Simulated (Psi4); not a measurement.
Energy and gradient calculation, with input and output: C3HN (charge −1)

C3HN, charge −1, multiplicity 2, computed with PBE0/def2-SVPD, UKS (Psi4 1.11).

The geometry is that of the parent species in another charge or spin state. The geometry comes from this level: PBE0-D4/def2-TZVP.

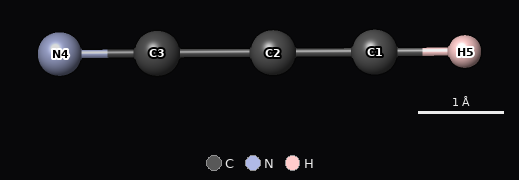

Figure 1. The structure (ball-and-stick view, seen at a tilt; atoms are numbered from 1 in the order of the input). Bond lengths as drawn: C–C 1.20 to 1.37 Å, C–H 1.07 Å and C–N 1.15 Å.

### The input (job.py)
```python
import psi4

psi4.set_memory(1600000000)
psi4.set_num_threads(1)
psi4.set_output_file('run.log', False)

molecule = psi4.geometry("""
-1 2
C     -0.26040426     2.36782683     0.28119125
C     -0.00056692     0.13020213     0.00396842
C      0.29763186    -2.41998328    -0.31180481
N      0.55009927    -4.57011366    -0.57750030
H     -0.49246263     4.35298413     0.52591078
units bohr
symmetry c1
""")

psi4.set_options({
    'reference': 'uks',
    'puream': True,
    'e_convergence': 1e-09,
    'd_convergence': 1e-08,
    'scf_type': 'pk',
    'dft_radial_points': 99,
    'dft_spherical_points': 590,
    'maxiter': 100,
})

e_tot, wfn = psi4.gradient('pbe0/def2-SVPD', return_wfn=True)
psi4.oeprop(wfn, 'MULLIKEN_CHARGES', 'MAYER_INDICES', 'LOWDIN_CHARGES', title='PBE0')
print('gradient / Eh bohr^-1')
print(e_tot.np.round(6))
print(f'energy = {wfn.energy():.10f} Eh')
```

Machine: 1 thread of AMD EPYC (Zen 3), 128 GiB of memory available, shared host.

Command:
```bash
python job.py
```

### Log
```
[-0.01539156  0.1324995   0.0164607 ]
 [ 0.01384392 -0.11809271 -0.01462022]
 [-0.01176863  0.10039739  0.01241579]
 [ 0.00038572 -0.00290151 -0.0003273 ]]

    h
    h
    h

    -----------------------------------------------------------------------

    Memory:     1.5 GiB
    Threads:    1
                ecpint, einsums, f̶o̶r̶t̶e̶, gauxc, gcp, g̶d̶m̶a̶, geometric, g̶p̶u̶_̶d̶f̶c̶c̶,
                i̶n̶t̶e̶g̶r̶a̶t̶o̶r̶x̶x̶, i̶p̶i̶, libefp, m̶d̶i̶, m̶p̶2̶d̶, m̶r̶c̶c̶, ooo,
                o̶p̶e̶n̶f̶e̶r̶m̶i̶o̶n̶p̶s̶i̶4̶, pcmsolver, p̶s̶i̶4̶f̶o̶c̶k̶c̶i̶, p̶s̶i̶x̶a̶s̶,
                p̶y̶e̶i̶n̶s̶u̶m̶s̶, r̶e̶s̶p̶, s̶i̶m̶i̶n̶t̶, s̶n̶s̶m̶p̶2̶,
                v̶2̶r̶d̶m̶_̶c̶a̶s̶s̶c̶f̶

gradient() will perform analytic gradient computation.

   => Loading Basis Set <=

    Name: DEF2-SVPD
    Role: ORBITAL
    Keyword: BASIS

         ---------------------------------------------------------
                                   SCF
                              UKS Reference
                        1 Threads,   1525 MiB Core
         ---------------------------------------------------------

  ==> Geometry <==

    Molecular point group: c1
    Full point group: C1

    Geometry (in Bohr), charge = -1, multiplicity = 2:

       Center              X                  Y                   Z               Mass
    ------------   -----------------  -----------------  -----------------  -----------------
         C           -0.410307377295     3.518013287532     0.435599331771    12.000000000000
         C           -0.150470037295     1.280388587532     0.158376501771    12.000000000000
         C            0.147728742705    -1.269796822468    -0.157396728229    12.000000000000
         N            0.400196152705    -3.419927202468    -0.423092218229    14.003074004430
         H           -0.642365747295     5.503170587532     0.680318861771     1.007825032230

  Running in c1 symmetry.

  Rotational constants: A = 2142885.76061  B =      0.15322  C =      0.15322 [cm^-1]
  Rotational constants: A = 64242098938.56859  B =   4593.39163  C =   4593.39133 [MHz]
  Nuclear repulsion =   77.250015157316142

  Charge       = -1
  Multiplicity = 2
  Electrons    = 27
  Nalpha       = 14
  Nbeta        = 13

  ==> Algorithm <==

  SCF Algorithm Type is PK.
  DIIS enabled.
  MOM disabled.
  Fractional occupation disabled.
  Guess Type is SAD.
  Energy threshold   = 1.00e-09
  Density threshold  = 1.00e-08
  Integral threshold = 1.00e-12

  ==> Primary Basis <==

  Basis Set: DEF2-SVPD
    Blend: DEF2-SVPD
    Number of shells: 36
    Number of basis functions: 88
    Number of Cartesian functions: 96
    Spherical Harmonics?: true
    Max angular momentum: 2

  ==> DFT Potential <==

   => LibXC <=

    Version 7.1.2

   => Composite Functional: PBE0 <=

    PBE0 Hyb-GGA Exchange-Correlation Functional

    Deriv               =              1
    GGA                 =           TRUE
    Meta                =          FALSE

    Exchange Hybrid     =           TRUE
    MP2 Hybrid          =          FALSE

   => Exchange Functionals <=

    0.7500   Perdew, Burke & Ernzerhof

   => Exact (HF) Exchange <=

    0.2500               HF

   => Correlation Functionals <=

    1.0000   Perdew, Burke & Ernzerhof

   => LibXC Density Thresholds  <==

    XC_HYB_GGA_XC_PBEH:  1.00E-15

   => Molecular Quadrature <=

    Radial Scheme          =       TREUTLER
    Pruning Scheme         =           NONE
    Nuclear Scheme         =       TREUTLER

    Blocking Scheme        =         OCTREE
    BS radius alpha        =              1
    Pruning alpha          =              1
    Radial Points          =             99
    Spherical Points       =            590
    Total Points           =         281040
    Total Blocks           =           2051
    Max Points             =            256
    Max Functions          =             87
    Weights Tolerance      =       1.00E-15

  ==> Integral Setup <==

  Using in-core PK algorithm.
   Calculation information:
      Number of atoms:                   5
      Number of AO shells:              36
      Number of primitives:             62
      Number of atomic orbitals:        96
      Number of basis functions:        88

      Integral cutoff                 1.00e-12
      Number of threads:                 1

  Performing in-core PK
  Using 15338972 doubles for integral storage.
  We computed 212976 shell quartets total.
  Whereas there are 222111 unique shell quartets.

  ==> DiskJK: Disk-Based J/K Matrices <==

    J tasked:                  Yes
    K tasked:                  Yes
    wK tasked:                  No
    Memory [MiB]:              503
    Schwarz Cutoff:          1E-12

  Cached 100.0% of DFT collocation blocks in 0.626 [GiB].

  Minimum eigenvalue in the overlap matrix is 2.5289246725E-05.
  Reciprocal condition number of the overlap matrix is 3.6072437443E-06.
    Using symmetric orthogonalization.

  ==> Pre-Iterations <==

  SCF Guess: Superposition of Atomic Densities via on-the-fly atomic UHF (no occupation information).

   -------------------------
    Irrep   Nso     Nmo
   -------------------------
     A         88      88
   -------------------------
    Total      88      88
   -------------------------

  ==> Iterations <==

                        Total Energy        Delta E     RMS |[F,P]|

   @UKS iter SAD:  -168.53150656532944   -1.68532e+02   0.00000e+00
   @UKS iter   1:  -168.92034994097392   -3.88843e-01   8.02046e-03 DIIS/ADIIS
   @UKS iter   2:  -168.61270799526625    3.07642e-01   1.08234e-02 DIIS/ADIIS
   @UKS iter   3:  -169.15275010119419   -5.40042e-01   3.69697e-03 DIIS/ADIIS
   @UKS iter   4:  -169.21531490758932   -6.25648e-02   1.14240e-03 DIIS/ADIIS
   @UKS iter   5:  -169.22149039907012   -6.17549e-03   2.14427e-04 DIIS/ADIIS
   @UKS iter   6:  -169.22158342494080   -9.30259e-05   2.09046e-04 DIIS/ADIIS
   @UKS iter   7:  -169.22173922482523   -1.55800e-04   6.21194e-05 DIIS
   @UKS iter   8:  -169.22175582295392   -1.65981e-05   3.59954e-05 DIIS
   @UKS iter   9:  -169.22176390003543   -8.07708e-06   7.89205e-06 DIIS
   @UKS iter  10:  -169.22176507364807   -1.17361e-06   2.52788e-06 DIIS
   @UKS iter  11:  -169.22176524488677   -1.71239e-07   1.08375e-06 DIIS
   @UKS iter  12:  -169.22176528732996   -4.24432e-08   3.91836e-07 DIIS
   @UKS iter  13:  -169.22176529297718   -5.64722e-09   1.48236e-07 DIIS
   @UKS iter  14:  -169.22176529372373   -7.46553e-10   5.94668e-08 DIIS
   @UKS iter  15:  -169.22176529380988   -8.61462e-11   2.29275e-08 DIIS
   @UKS iter  16:  -169.22176529381539   -5.51381e-12   1.43810e-08 DIIS
   @UKS iter  17:  -169.22176529381633   -9.37916e-13   8.33682e-09 DIIS
  Energy and wave function converged.

  ==> Post-Iterations <==

   Electrons on quadrature grid:
      Nalpha   =   14.0000000073 ; deviation = 7.348e-09
      Nbeta    =   13.0000000082 ; deviation = 8.246e-09
      Ntotal   =   27.0000000156 ; deviation = 1.559e-08

   @Spin Contamination Metric:   6.931633008E-03
   @S^2 Expected:                7.500000000E-01
   @S^2 Observed:                7.569316330E-01
   @S   Expected:                5.000000000E-01
   @S   Observed:                5.000000000E-01

    Orbital Energies [Eh]
    ---------------------

    Alpha Occupied:

       1A    -14.153247     2A    -10.047803     3A    -10.035890
       4A    -10.024493     5A     -0.704024     6A     -0.578453
       7A     -0.446114     8A     -0.328961     9A     -0.191244
      10A     -0.179790    11A     -0.169230    12A     -0.102290
      13A     -0.087489    14A      0.101519

    Alpha Virtual:

      15A      0.177693    16A      0.181516    17A      0.216314
      18A      0.269821    19A      0.316437    20A      0.328104
      21A      0.350486    22A      0.398507    23A      0.398812
      24A      0.402587    25A      0.408446    26A      0.418719
      27A      0.432208    28A      0.440746    29A      0.460967
      30A      0.487931    31A      0.488226    32A      0.489980
      33A      0.506228    34A      0.515545    35A      0.517447
      36A      0.547593    37A      0.629236    38A      0.629680
      39A      0.631870    40A      0.634244    41A      0.668058
      42A      0.764602    43A      0.813969    44A      0.815212
      45A      0.826749    46A      0.826984    47A      0.839773
      48A      0.898797    49A      0.904163    50A      1.007151
      51A      1.158099    52A      1.160206    53A      1.166921
      54A      1.254179    55A      1.260452    56A      1.261066
      57A      1.294542    58A      1.362057    59A      1.376361
      60A      1.446233    61A      1.477665    62A      1.483375
      63A      1.666336    64A      1.698798    65A      1.701340
      66A      1.804282    67A      1.858830    68A      1.859441
      69A      1.893280    70A      1.894726    71A      1.896990
      72A      2.005304    73A      2.005934    74A      2.253777
      75A      2.254587    76A      2.265642    77A      2.266242
      78A      2.475214    79A      2.682591    80A      2.683278
      81A      2.903882    82A      2.905251    83A      2.959645
      84A      3.460633    85A      3.486875    86A      3.487059
      87A      3.882916    88A      4.388242

    Beta Occupied:

       1A    -14.146297     2A    -10.046784     3A    -10.034352
       4A    -10.018572     5A     -0.693777     6A     -0.568276
       7A     -0.428954     8A     -0.321338     9A     -0.176318
      10A     -0.160267    11A     -0.157136    12A     -0.082434
      13A     -0.064914

    Beta Virtual:

      14A      0.185598    15A      0.188515    16A      0.203928
      17A      0.220242    18A      0.272792    19A      0.331203
      20A      0.339292    21A      0.357218    22A      0.404487
      23A      0.404517    24A      0.410416    25A      0.417750
      26A      0.422106    27A      0.444817    28A      0.458307
      29A      0.467853    30A      0.493438    31A      0.495053
      32A      0.495510    33A      0.514489    34A      0.519112
      35A      0.527297    36A      0.556327    37A      0.636023
      38A      0.636067    39A      0.636217    40A      0.644260
      41A      0.672220    42A      0.769643    43A      0.817012
      44A      0.825580    45A      0.832350    46A      0.832562
      47A      0.845707    48A      0.908526    49A      0.919893
      50A      1.011781    51A      1.163215    52A      1.173646
      53A      1.175004    54A      1.261947    55A      1.262832
      56A      1.273920    57A      1.301842    58A      1.367116
      59A      1.384605    60A      1.451494    61A      1.488117
      62A      1.502740    63A      1.673240    64A      1.702655
      65A      1.715366    66A      1.811228    67A      1.871991
      68A      1.872001    69A      1.895327    70A      1.903299
      71A      1.907527    72A      2.018434    73A      2.018454
      74A      2.267956    75A      2.272231    76A      2.272266
      77A      2.281885    78A      2.480189    79A      2.705946
      80A      2.706001    81A      2.908509    82A      2.925577
      83A      2.965779    84A      3.467238    85A      3.489357
      86A      3.505856    87A      3.888940    88A      4.392786

    Final Occupation by Irrep:
              A
    DOCC [    13 ]
    SOCC [     1 ]
    NA   [    14 ]
    NB   [    13 ]

  @UKS Final Energy:  -169.22176529381633

   => Energetics <=

    Nuclear Repulsion Energy =             77.2500151573161418
    One-Electron Energy =                -386.3644915715377692
    Two-Electron Energy =                 157.7021102927128311
    DFT Exchange-Correlation Energy =     -17.8093991723075611
    Empirical Dispersion Energy =           0.0000000000000000
    VV10 Nonlocal Energy =                  0.0000000000000000
    Total Energy =                       -169.2217652938163326

  UHF NO Occupations:
  HONO-2 :   12  A 1.9997155
  HONO-1 :   13  A 1.9973987
  HONO-0 :   14  A 1.0000000
  LUNO+0 :   15  A 0.0026013
  LUNO+1 :   16  A 0.0002845
  LUNO+2 :   17  A 0.0002488
  LUNO+3 :   18  A 0.0001197

Computation Completed

Properties will be evaluated at   0.000000,   0.000000,   0.000000 [a0]

Properties computed using the SCF density matrix

 Multipole Moments:

 ------------------------------------------------------------------------------------
     Multipole            Electronic (a.u.)      Nuclear  (a.u.)        Total (a.u.)
 ------------------------------------------------------------------------------------

 L = 1.  Multiply by 2.5417464519 to convert [e a0] to [Debye]
 Dipole X            :          0.2290956           -0.3192847           -0.0901891
 Dipole Y            :         -1.9686999            2.7353105            0.7666106
 Dipole Z            :         -0.2436798            0.3381480            0.0944681
 Magnitude           :                                                    0.7776568

 ------------------------------------------------------------------------------------

	total time  =         29 seconds =       0.48 minutes

         ------------------------------------------------------------
                                   SCF GRAD
         ------------------------------------------------------------

  ==> Geometry <==

    Molecular point group: c1
    Full point group: C1

    Geometry (in Bohr), charge = -1, multiplicity = 2:

       Center              X                  Y                   Z               Mass
    ------------   -----------------  -----------------  -----------------  -----------------
         C           -0.410307377295     3.518013287532     0.435599331771    12.000000000000
         C           -0.150470037295     1.280388587532     0.158376501771    12.000000000000
         C            0.147728742705    -1.269796822468    -0.157396728229    12.000000000000
         N            0.400196152705    -3.419927202468    -0.423092218229    14.003074004430
         H           -0.642365747295     5.503170587532     0.680318861771     1.007825032230

  Nuclear repulsion =   77.250015157316142

  ==> Basis Set <==

  Basis Set: DEF2-SVPD
    Blend: DEF2-SVPD
    Number of shells: 36
    Number of basis functions: 88
    Number of Cartesian functions: 96
    Spherical Harmonics?: true
    Max angular momentum: 2

  ==> DirectJKGrad: Integral-Direct SCF Gradients <==

    Gradient:                    1
    J tasked:                  Yes
    K tasked:                  Yes
    wK tasked:                  No
    Integrals threads:           1
    Schwarz Cutoff:          1E-12

  ==> DFT Potential <==

   => LibXC <=

    Version 7.1.2

   => Composite Functional: PBE0 <=

    PBE0 Hyb-GGA Exchange-Correlation Functional

    Deriv               =              1
    GGA                 =           TRUE
    Meta                =          FALSE

    Exchange Hybrid     =           TRUE
    MP2 Hybrid          =          FALSE

   => Exchange Functionals <=

    0.7500   Perdew, Burke & Ernzerhof

   => Exact (HF) Exchange <=

    0.2500               HF

   => Correlation Functionals <=

    1.0000   Perdew, Burke & Ernzerhof

   => LibXC Density Thresholds  <==

    XC_HYB_GGA_XC_PBEH:  1.00E-15

   => Molecular Quadrature <=

    Radial Scheme          =       TREUTLER
    Pruning Scheme         =           NONE
    Nuclear Scheme         =       TREUTLER

    Blocking Scheme        =         OCTREE
    BS radius alpha        =              1
    Pruning alpha          =              1
    Radial Points          =             99
    Spherical Points       =            590
    Total Points           =         281040
    Total Blocks           =           2051
    Max Points             =            256
    Max Functions          =             87
    Weights Tolerance      =       1.00E-15

  -Total Gradient:
     Atom            X                  Y                   Z
    ------   -----------------  -----------------  -----------------
       1        0.012930503306    -0.111902407838    -0.013928947627
       2       -0.015391563540     0.132499495568     0.016460700000
       3        0.013843922265    -0.118092713144    -0.014620220084
       4       -0.011768631799     0.100397386908     0.012415788110
       5        0.000385721105    -0.002901512822    -0.000327297005

	total time  =          6 seconds =       0.10 minutes

Properties will be evaluated at   0.000000,   0.000000,   0.000000 [a0]

Properties computed using the PBE0 density matrix

  Mulliken Charges: (a.u.)
   Center  Symbol    Alpha    Beta     Spin     Total
       1     C     4.27489  3.73632  0.53857 -2.01121
       2     C     2.13634  2.06306  0.07328  1.80059
       3     C     3.17171  3.12881  0.04290 -0.30052
       4     N     3.78008  3.46697  0.31311 -0.24705
       5     H     0.63698  0.60484  0.03215 -0.24182

   Total alpha = 14.00000, Total beta = 13.00000, Total charge = -1.00000

  Lowdin Charges: (a.u.)
   Center  Symbol    Alpha    Beta     Spin     Total
       1     C     3.17449  2.84971  0.32477 -0.02420
       2     C     3.23427  3.05261  0.18166 -0.28688
       3     C     3.24608  3.11012  0.13595 -0.35620
       4     N     3.70890  3.42628  0.28261 -0.13518
       5     H     0.63627  0.56127  0.07500 -0.19754

  Total alpha = 14.00000, Total beta = 13.00000, Total charge = -1.00000

  Mayer Bond Indices:

  Total Bond Index:
  Irrep: 1 Size: 5 x 5

                 1                   2                   3                   4                   5

    1     0.00000000000000    -3.60099219656195    -0.29943750613089     0.02811280136452     1.13912664615684
    2    -3.60099219656195     0.00000000000000     1.24059569492014     0.60298224191237    -0.02479539098659
    3    -0.29943750613089     1.24059569492014     0.00000000000000     2.01172749287116     0.10833119336674
    4     0.02811280136452     0.60298224191237     2.01172749287116     0.00000000000000     0.02655923390795
    5     1.13912664615684    -0.02479539098659     0.10833119336674     0.02655923390795     0.00000000000000

  Alpha Contribution:
  Irrep: 1 Size: 5 x 5

                 1                   2                   3                   4                   5

    1     0.00000000000000    -2.18318349283612    -0.23734966944791    -0.00085257285899     0.59508164799234
    2    -2.18318349283612     0.00000000000000     0.81453521247892     0.31064932706647     0.01284711424576
    3    -0.23734966944791     0.81453521247892     0.00000000000000     0.92477842128093     0.06988275459159
    4    -0.00085257285899     0.31064932706647     0.92477842128093     0.00000000000000     0.03020380167885
    5     0.59508164799234     0.01284711424576     0.06988275459159     0.03020380167885     0.00000000000000

  Beta Contribution:
  Irrep: 1 Size: 5 x 5

                 1                   2                   3                   4                   5

    1     0.00000000000000    -1.41780870372583    -0.06208783668298     0.02896537422351     0.54404499816449
    2    -1.41780870372583     0.00000000000000     0.42606048244122     0.29233291484590    -0.03764250523235
    3    -0.06208783668298     0.42606048244122     0.00000000000000     1.08694907159023     0.03844843877515
    4     0.02896537422351     0.29233291484590     1.08694907159023     0.00000000000000    -0.00364456777091
    5     0.54404499816449    -0.03764250523235     0.03844843877515    -0.00364456777091     0.00000000000000

  Atomic Valences:

 #  #
 Irrep: 1
      1:   -2.733190255171491
      2:   -1.782209650716040
      3:    3.061216875027147
      4:    2.669381770055995
      5:    1.249221682444938
```

### Standard output
```
gradient / Eh bohr^-1
[[ 0.012931 -0.111902 -0.013929]
 [-0.015392  0.132499  0.016461]
 [ 0.013844 -0.118093 -0.01462 ]
 [-0.011769  0.100397  0.012416]
 [ 0.000386 -0.002902 -0.000327]]
energy = -169.2217652938 Eh
```

### Results in brief

| quantity | value |
| --- | --- |
| outcome | converged |
| total energy | −169.221765 hartree |
| basis functions | 88 |
| largest force | 6.911 eV/Å |
| ⟨S²⟩ | 0.757 |
| wall time | 38 s |
| peak memory | 0.96 GiB |

The record of the run, not the program, notes: unbound anion.
